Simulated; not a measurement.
**Magnetic starts on CsCuCl3 in the perovskite structure**

Aim: find out whether CsCuCl3 in the perovskite structure keeps magnetic moments.

Method: PBE with U = 6.3 eV on Cu d; plane waves, collinear spin, no spin–orbit coupling.

### 1. The starting structure

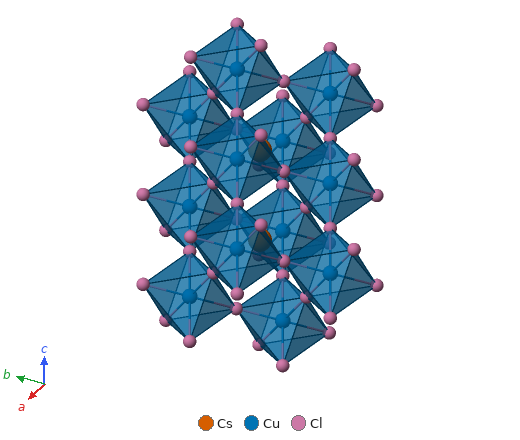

Start, viewed from a free direction; caesium orange, copper blue, chlorine pink. 1×1×2 cells are drawn. Some periodic images of atoms are drawn too.

As a file:

```cif
data_structure
_symmetry_space_group_name_H-M 'P 1'
_symmetry_Int_Tables_number 1
_cell_length_a 4.8729
_cell_length_b 4.8729
_cell_length_c 4.8729
_cell_angle_alpha 90.000
_cell_angle_beta 90.000
_cell_angle_gamma 90.000
_cell_volume 115.71
loop_
_atom_site_label
_atom_site_type_symbol
_atom_site_fract_x
_atom_site_fract_y
_atom_site_fract_z
_atom_site_occupancy
Cs1 Cs 0.50000 0.50000 0.50000 1
Cu2 Cu 0.00000 0.00000 0.00000 1
Cl3 Cl 0.50000 0.00000 0.00000 1
Cl4 Cl 0.00000 0.50000 0.00000 1
Cl5 Cl 0.00000 0.00000 0.50000 1
```

This cell was built for the study (perovskite prototype, lattice guessed from radii), not taken from an experiment; the compound need not form in this structure.

The cell was relaxed beforehand under PBEsol with U = 5.4 eV on Cu d, from parallel moments.

### 2. Probe run

One run in the crystal's own cell, under PBE with U = 6.3 eV on Cu d, shows which elements keep a moment. Transition or f elements with 0.3 μB or more enter the spin model; moments induced on other atoms do not.

Input file input.yaml:

```yaml
crystal:
  lattice:
    - [4.8728764333, 0.0, 0.0]
    - [0.0, 4.8728764333, 0.0]
    - [0.0, 0.0, 4.8728764333]
  atoms:
    - { symbol: Cs, position: [0.5, 0.5, 0.5] }
    - { symbol: Cu, position: [0.0, 0.0, 0.0], spin: 1.0 }
    - { symbol: Cl, position: [0.5, 0.0, 0.0] }
    - { symbol: Cl, position: [0.0, 0.5, 0.0] }
    - { symbol: Cl, position: [0.0, 0.0, 0.5] }
magnetization:
  spin_polarized: true
kpoints:
  mp_grid: { grid: [5, 5, 5] }
hamiltonian:
  xc: pbe
  hubbard: { sites: [{ species: Cu, l: d, u_eff: 6.3 }] }
scf:
  occupations: { method: fermi_dirac, width: 0.05 }
output:
  eigenvalues: true
```

The run is started by

```bash
> dft run input.yaml --threads 2 --pin off --max-ram 5120MiB --backend cpu --events-out ev --progress --plain --runs-dir out
```

Numbers of over 12 decimals in the logs are rounded to 6 here.

The log of the run:

```text
Cs: projections on atomic orbitals take those of the free atom [Kr 4d10] 5s2 5p6 6s1, of charge +0.00 (hamiltonian.pseudopotentials.projection_atoms); the dataset's partial waves leave at most 8.5e-6 of an orbital's norm unspanned inside its sphere
Cu: projections on atomic orbitals take those of the free atom [Ne] 3s2 3p6 3d10 4s1, of charge +0.00 (hamiltonian.pseudopotentials.projection_atoms); the dataset's partial waves leave at most 2.0e-6 of an orbital's norm unspanned inside its sphere
Cl: projections on atomic orbitals take those of the free atom [Ne] 3s2 3p5, of charge +0.00 (hamiltonian.pseudopotentials.projection_atoms); the dataset's partial waves leave at most 2.1e-7 of an orbital's norm unspanned inside its sphere
Engine: dft, x86_64-unknown-linux-gnu
Pseudopotentials: kind: paw
Pseudopotential: Cs, paw, valence charge 9, recommended cutoff 420 eV (normal), Cs.paw
Pseudopotential: Cu, paw, valence charge 19, recommended cutoff 420 eV (normal), Cu.paw
Pseudopotential: Cl, paw, valence charge 7, recommended cutoff 420 eV (normal), Cl.paw
Functional definition: PBE
  parameter kappa = 0.804
  parameter beta = 0.066725
  exchange = pbe_x(kappa = kappa, mu = beta*pi^2/3)
  correlation = pbe_c(beta = beta)
Crystal: 5 atoms, lattice volume = 115.706 Å³
Basis set: ecut = 420 eV, 2301 PW (Γ)
Bands: 30, of which v1, the nominal top of the filled ones, is band 25 counted from 1 (24 counted from 0)
Symmetry: 48 space group operations
Space group: Pm-3m (ITA 221), of the structure as read, at distance tolerance 4.9e-5 Å
Magnetic group: BNS 221.92 (UNI 1594), of the structure as read, at distance tolerance 4.9e-5 Å
k-points: 10 of 125
Non-local potential: Cs, projectors of the file, l = 0: 3, l = 1: 2, l = 2: 2, l = 3: 2
Non-local potential: Cu, projectors of the file, l = 0: 3, l = 1: 2, l = 2: 3, l = 3: 1
Non-local potential: Cl, projectors of the file, l = 0: 2, l = 1: 2, l = 2: 2
PAW form: soft (Blöchl's): semilocal exchange-correlation on the pseudo side does not see the compensation charge
PAW one-centre angular grid: Cs, 194 points (default); XC on 64 Gauss nodes
PAW one-centre angular grid: Cu, 590 points (default); XC on 64 Gauss nodes
PAW one-centre angular grid: Cl, 110 points (default); XC on 64 Gauss nodes
Initial density: superposition of atomic densities (chi_scale 0.1, normalization cell, long waves kept (reshape's long-wave potential 0.00 eV rms))
Starting moments: Σ|m| = 1 μB on 1 of 5 sites
Initial wavefunctions: pseudopotential atomic-orbital guess
Functional: x = pbe(κ = 0.804, μ = 0.219515), c = pbe(β = 0.066725)
[...]
iter 17 did not close the SCF: its close was put off for a magnetic moment that had not settled (scf_convergence_deferred on its scf_iter line)
SCF iter  17: F=-15538.748878 eV  HF=-15538.748878 eV  |F-HF|=1.11e-8  |Δ(HF+E_count)|=   4.41e-8  Δρ=2.80e-6 (↑6.19e-7 ↓2.80e-6)  dr2=1.53e-8  dr2_m=1.97e-9  M=0.000 μB ∫|m|=0.000 μB  β_m=0.99  ethr=2.04e-10  ⟨swp⟩=2.9  Hψ=1422  notcnv=0
SCF iter  18: F=-15538.748878 eV  HF=-15538.748878 eV  |F-HF|=4.31e-10  |Δ(HF+E_count)|=  1.71e-10  Δρ=2.75e-7 (↑2.47e-7 ↓2.75e-7)  dr2=6.63e-10  dr2_m=8.12e-12  M=0.000 μB ∫|m|=0.000 μB  ethr=3.13e-11  ⟨swp⟩=1.0  Hψ=1500  notcnv=0
SCF 1 converged in 18 iterations: F = -15538.748878 eV  dr2 = 6.63e-10
[...]
WARN: the starting moments were not kept: the SCF closed with an absolute magnetisation of 1.1e-5 μB, where they sum to 1 μB in size (1 site). That is at most 0.1 of that sum. Measured as dr2_m measures the in/out step, that magnetisation stands 4.4e-11 eV from none, at or under the dr2_threshold of 1.0e-7 eV: it is no larger than a step whose dr2_m would equal this threshold. The system may hold no moment; this SCF  [...]
SCF converged after 18 iterations
Magnetization: 0.0000 μB (24.5000 up, 24.5000 down)
Absolute magnetization: 0.0000 μB (∫|ρ↑−ρ↓|, with the PAW one-centre terms)
Spin contamination: 0.0000 ħ² per cell (⟨S²⟩ above its minimum at these occupations)
Per-site moments (μB) at R_I (Å): [(5.980287058351246e-8, 1.421328), (3.7870698590840097e-6, 1.005031), (1.9555981017767124e-6, 1.005031), (1.9555981016930463e-6, 1.005031), (1.9555981018606644e-6, 1.005031)]
Free energy (F): -15538.748878 eV
Harris-Foulkes:  -15538.748878 eV  (|F-HF|=4.31e-10)
Internal energy: -15538.728401 eV  (E = F + TS)
E sigma→0 (E₀):  -15538.738640 eV
Entropy (-TS):   -0.020477 eV (-4.095 meV/atom)
Fermi energy:    4.898590 eV
--- Per-component energies (eV) ---
  E_band       = -599.613867
  E_kinetic    = 927.817275
  E_local      = -7307.382258  (includes V_loc(G=0)·N_el)
  E_nonlocal   = 518.288770
  E_hartree    = 3189.878500
  E_xc         = -584.692500
  E_vxc        = -607.440974  (∫ρ·V_xc dr)
  E_hubbard    = 0.883104  (on-site DFT+U / exact-exchange correction)
  E_vhub       = -28.783840  (the Hubbard potential's part of the band-sum identity)
  E_paw        = -8717.592889  (= ΣΔE_a)
  E_vpaw       = -481.869061  (= ΣTr[D̂ρ^β])
  E_aug_tail   = 0.000579  (compensation charges beyond the density's cutoff)
  E_ewald      = -3565.928983
  E_smearing   = -0.020477  (= −TS)
  E_closure    = 0.000000  (closes the sum)
  Σ components = -15538.748878   (vs F -15538.748878, Δ=0.00e0)
--- Band table (eV; the first three rows and the last of 20) ---
  k-point 0 ↑: bands = [... 21 lower, 3.8353, 4.4858, 4.4858, 4.4858, 8.2908, 11.0688, 11.0688, 11.6938, ... 1 higher]
  k-point 1 ↑: bands = [... 21 lower, 3.8352, 4.1644, 4.3948, 4.3948, 9.0181, 11.5331, 11.5646, 12.3236, ... 1 higher]
  k-point 2 ↑: bands = [... 21 lower, 3.9368, 3.9368, 4.1767, 4.1767, 10.6017, 12.5593, 12.5710, 13.0136, ... 1 higher]
  k-point 9 ↓: bands = [... 21 lower, 4.4801, 4.5782, 5.4463, 5.4463, 11.6457, 12.0787, 12.0787, 13.2366, ... 1 higher]
Occupation matrices written to <dir>
```

It took 5.2 s on 2 threads of Intel Xeon Platinum 8375C at 2.90GHz (Ice Lake), shared host; peak memory 0.48 GiB.

No atom keeps a moment above 0.05 μB.

The run ends non-magnetic; no element reaches 0.3 μB.

### 3. Parallel start

The parallel start is run again with a narrower occupation width, which is kinder to small moments.

Changes to input.yaml since step 2:

```diff
@@ -19,3 +19,3 @@
 scf:
-  occupations: { method: fermi_dirac, width: 0.05 }
+  occupations: { method: fermi_dirac, width: 0.04 }
 output:
```

The log of the run:

```text
[...]
Crystal: 5 atoms, lattice volume = 115.706 Å³
Basis set: ecut = 420 eV, 2301 PW (Γ)
Bands: 30, of which v1, the nominal top of the filled ones, is band 25 counted from 1 (24 counted from 0)
[... 1 set-up line left out ...]
[...]
k-points: 10 of 125
[...]
Starting moments: Σ|m| = 1 μB on 1 of 5 sites
[...]
SCF iter   1: F=—  HF=-15540.196717 eV  |F-HF|=—  |Δ(HF+E_count)|=         —  Δρ=6.76e-2 (↑2.66e-2 ↓6.76e-2)  dr2=5.02e0  dr2_m=1.81e0  M=0.146 μB ∫|m|=0.162 μB  β_m=0.30  ethr=3.10e-3  ⟨swp⟩=8.8  Hψ=2893  notcnv=0
[...]
SCF iter  18: F=-15538.744921 eV  HF=-15538.744921 eV  |F-HF|=3.64e-12  |Δ(HF+E_count)|=   6.90e-9  Δρ=1.03e-7 (↑6.79e-8 ↓1.03e-7)  dr2=3.82e-11  dr2_m=2.71e-12  M=0.000 μB ∫|m|=0.000 μB  ethr=1.84e-12  ⟨swp⟩=1.1  Hψ=1974  notcnv=0
SCF 1 converged in 18 iterations: F = -15538.744921 eV  dr2 = 3.82e-11
[...]
SCF converged after 18 iterations
Magnetization: 0.0000 μB (24.5000 up, 24.5000 down)
Absolute magnetization: 0.0000 μB (∫|ρ↑−ρ↓|, with the PAW one-centre terms)
[...]
Per-site moments (μB) at R_I (Å): [(1.0004944466539532e-8, 1.421328), (4.5090535204438054e-7, 1.005031), (1.0730559374449539e-7, 1.005031), (1.073055939045533e-7, 1.005031), (1.0730559398218871e-7, 1.005031)]
Free energy (F): -15538.744921 eV
[...]
Internal energy: -15538.729679 eV  (E = F + TS)
E sigma→0 (E₀):  -15538.737300 eV
Entropy (-TS):   -0.015242 eV (-3.048 meV/atom)
Fermi energy:    4.883969 eV
[...]
--- Band table (eV; the first three rows and the last of 20) ---
  k-point 0 ↑: bands = [... 21 lower, 3.8358, 4.4860, 4.4860, 4.4860, 8.2889, 11.0694, 11.0694, 11.6942, ... 1 higher]
  k-point 1 ↑: bands = [... 21 lower, 3.8354, 4.1640, 4.3949, 4.3949, 9.0163, 11.5337, 11.5652, 12.3241, ... 1 higher]
  k-point 2 ↑: bands = [... 21 lower, 3.9369, 3.9369, 4.1767, 4.1767, 10.5999, 12.5600, 12.5716, 13.0141, ... 1 higher]
  k-point 9 ↓: bands = [... 21 lower, 4.4804, 4.5787, 5.4443, 5.4443, 11.6450, 12.0785, 12.0785, 13.2365, ... 1 higher]
Occupation matrices written to <dir>
```

Run time: 4.2 s. Hardware: 2 threads; peak memory 0.45 GiB.

No atom keeps a moment above 0.05 μB.

The run ends non-magnetic.

### 4. Compensated q=(1/2,1/2,1/2) +− start

Some crystals lose a parallel moment but keep an opposed one, so this pattern is tried.

input.yaml, the sections that differ from step 3:

```yaml
crystal:
  lattice:
    - [9.7457528666, 0.0, 0.0]
    - [4.8728764333, 4.8728764333, 0.0]
    - [4.8728764333, 0.0, 4.8728764333]
  atoms:
    - { symbol: Cs, position: [0.75, 0.5, 0.5] }
    - { symbol: Cs, position: [0.25, 0.5, 0.5] }
    - { symbol: Cu, position: [0.0, 0.0, 0.0], spin: 1.0 }
    - { symbol: Cu, position: [0.5, 0.0, 0.0], spin: -1.0 }
    - { symbol: Cl, position: [0.25, 0.0, 0.0] }
    - { symbol: Cl, position: [0.75, 0.0, 0.0] }
    - { symbol: Cl, position: [0.75, 0.5, 0.0] }
    - { symbol: Cl, position: [0.25, 0.5, 0.0] }
    - { symbol: Cl, position: [0.75, 0.0, 0.5] }
    - { symbol: Cl, position: [0.25, 0.0, 0.5] }
output:
  eigenvalues: true
  write_density: true
  write_potential: true
  elf: true
  volumetric_format: npy
# magnetization, kpoints, hamiltonian, scf: as in step 3
```

The log of the run:

```text
[...]
Crystal: 10 atoms, lattice volume = 231.412 Å³
Basis set: ecut = 420 eV, 4573 PW (Γ)
Bands: 60, of which v1, the nominal top of the filled ones, is band 49 counted from 1 (48 counted from 0)
[... 1 set-up line left out ...]
[...]
k-points: 10 of 125
[...]
Starting moments: Σ|m| = 2 μB on 2 of 10 sites
[...]
k-point 0 ↑: bands = [... 45 lower, 4.6681, 4.6681, 4.6681, 5.7342, 5.7342, 8.2944, 11.0677, 11.0677, ... 7 higher]
  k-point 1 ↑: bands = [... 45 lower, 4.3965, 4.3965, 4.6588, 4.9565, 5.7306, 9.0215, 11.5320, 11.5635, ... 7 higher]
  k-point 2 ↑: bands = [... 45 lower, 3.9523, 4.1768, 4.1768, 4.6438, 5.7249, 10.6050, 12.5581, 12.5700, ... 7 higher]
  k-point 9 ↓: bands = [... 45 lower, 4.3526, 4.6620, 4.6620, 4.9685, 4.9685, 9.9448, 11.1313, 12.1663, ... 7 higher]
Occupation matrices written to <dir>
[key lines of the parts left out:]
SCF converged after 18 iterations
Magnetization: 0.0000 μB (49.0000 up, 49.0000 down)
Free energy (F): -31077.459174 eV
Fermi energy:    5.012300 eV
```

Run time: 9.3 s. Hardware: 2 threads; peak memory 0.8 GiB.

No atom keeps a moment above 0.05 μB.

The run ends non-magnetic.

### 5. Compensated q=(0,1/2,1/2) +− start

Some crystals lose a parallel moment but keep an opposed one, so this pattern is tried.

This run holds the same structure in another cell (a 9.746 → 4.873 Å, b 6.891 → 9.746 Å, α 60.0 → 45.0°, β 45.0 → 90.0°, γ 45.0 → 90.0°).

input.yaml, the sections that differ from step 4:

```yaml
crystal:
  lattice:
    - [4.8728764333, 0.0, 0.0]
    - [0.0, 9.7457528666, 0.0]
    - [0.0, 4.8728764333, 4.8728764333]
  atoms:
    - { symbol: Cs, position: [0.5, 0.0, 0.5] }
    - { symbol: Cs, position: [0.5, 0.5, 0.5] }
    - { symbol: Cu, position: [0.0, 0.0, 0.0], spin: 1.0 }
    - { symbol: Cu, position: [0.0, 0.5, 0.0], spin: -1.0 }
    - { symbol: Cl, position: [0.5, 0.0, 0.0] }
    - { symbol: Cl, position: [0.5, 0.5, 0.0] }
    - { symbol: Cl, position: [0.0, 0.25, 0.0] }
    - { symbol: Cl, position: [0.0, 0.75, 0.0] }
    - { symbol: Cl, position: [0.0, 0.75, 0.5] }
    - { symbol: Cl, position: [0.0, 0.25, 0.5] }
output:
  eigenvalues: true
# magnetization, kpoints, hamiltonian, scf: as in step 4
```

The log of the run:

```text
[...]
Crystal: 10 atoms, lattice volume = 231.412 Å³
Basis set: ecut = 420 eV, 4517 PW (Γ)
Bands: 60, of which v1, the nominal top of the filled ones, is band 49 counted from 1 (48 counted from 0)
Symmetry: 16 space group operations
[...]
k-points: 18 of 125
[...]
Starting moments: Σ|m| = 2 μB on 2 of 10 sites
[...]
k-point 0 ↑: bands = [... 45 lower, 4.4841, 4.4841, 4.4875, 4.6376, 5.7149, 8.2893, 11.0681, 11.0704, ... 7 higher]
  k-point 1 ↑: bands = [... 45 lower, 4.1627, 4.3929, 4.3962, 4.4440, 5.2342, 9.0162, 11.5337, 11.5645, ... 7 higher]
  k-point 2 ↑: bands = [... 45 lower, 4.0512, 4.1323, 4.1743, 4.1773, 4.2747, 10.5994, 11.0999, 12.5590, ... 7 higher]
  k-point 17 ↓: bands = [... 45 lower, 4.4416, 4.4840, 4.8601, 4.9055, 5.2224, 11.1224, 11.5319, 12.6563, ... 7 higher]
Occupation matrices written to <dir>
[key lines of the parts left out:]
SCF converged after 18 iterations
Magnetization: 0.0000 μB (49.0000 up, 49.0000 down)
Free energy (F): -31077.479763 eV
Fermi energy:    4.983619 eV
```

The job ended after 13 s (2 threads; peak memory 0.9 GiB).

No atom keeps a moment above 0.05 μB.

The run ends non-magnetic.

### 6. Outcome

```yaml
start_parallel: non-magnetic
start_compensated_q_1_over_2_1_over_2_1_over_2: non-magnetic
start_compensated_q_0_1_over_2_1_over_2: non-magnetic
```

In words: CsCuCl3 in the perovskite structure keeps no moment at this level from any start that finished. In an undistorted cell degenerate orbitals stay equally filled, which can quench a moment that a distorted cell would keep. The cell was built from a prototype and relaxed; a distortion that needs a larger cell, or another structure that the compound may prefer, is not captured.

[Logs and program files are shortened in this print: banners, set-up blocks, solver, clock and traceback lines can be left out without a mark of their own.]

[Logs are printed without paths, hosts, clocks, repeated set-up lines and the standing remarks that a program may print on its own settings, such as how far it seeks lower states.]

[Hosts, paths, dates, database ids (printed as entryN), source tags and the programs' standing remarks are cut or masked in the printed files.]

[Where a cell is said to come from a database of computed structures, the database is the Materials Project.]
